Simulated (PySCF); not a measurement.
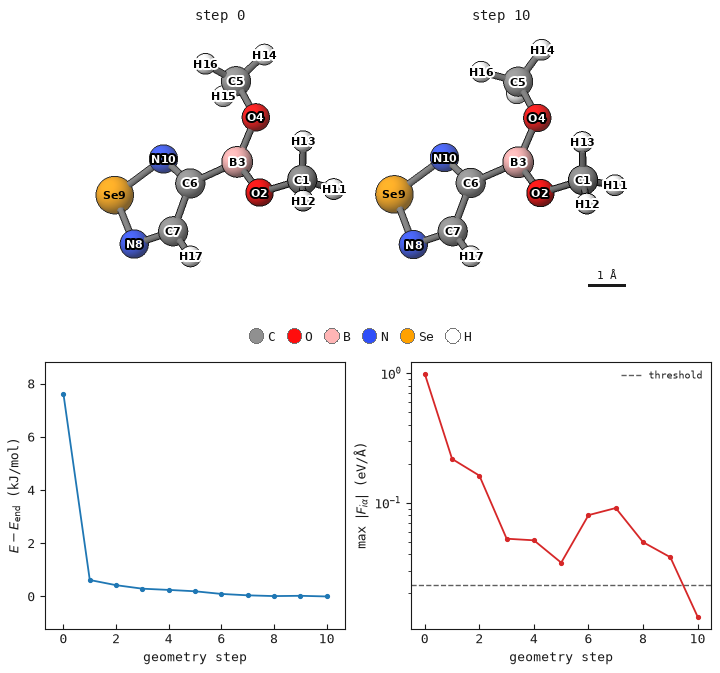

First and last geometry of a relaxation of C4H7BN2O2Se, with the history of the run. A ball-and-stick model, seen at a tilt.

The start comes from GFN2-xTB.

All numbers below come from PBE0-D3(BJ)/def2-SVP geometry optimisation, gas phase in PySCF. 

Q: Did the run converge, and what did it change?

A: It converged. The energy falls by 7.61 kJ/mol in 10 geometry steps. The largest force component goes from 0.99 to 0.013 eV/Å. H15 moves most after the best rigid fit: 0.38 Å. Largest moves by element: H 0.38 Å, N 0.09 Å, Se 0.07 Å, C 0.05 Å, O 0.03 Å, B 0.01 Å. Some distances before and after: N8–Se9 1.766 → 1.798 Å, C6–C7 1.426 → 1.451 Å, C7–H17 1.076 → 1.095 Å, C1–H11 1.093 → 1.103 Å. Bond angles that change, for instance: C6–N10–Se9 110.1° → 108.1°.

Run time: the PBE0-D3(BJ)/def2-SVP geometry optimisation behind this (17 atoms in its input) needed 5.4 min on one thread (processor not recorded).
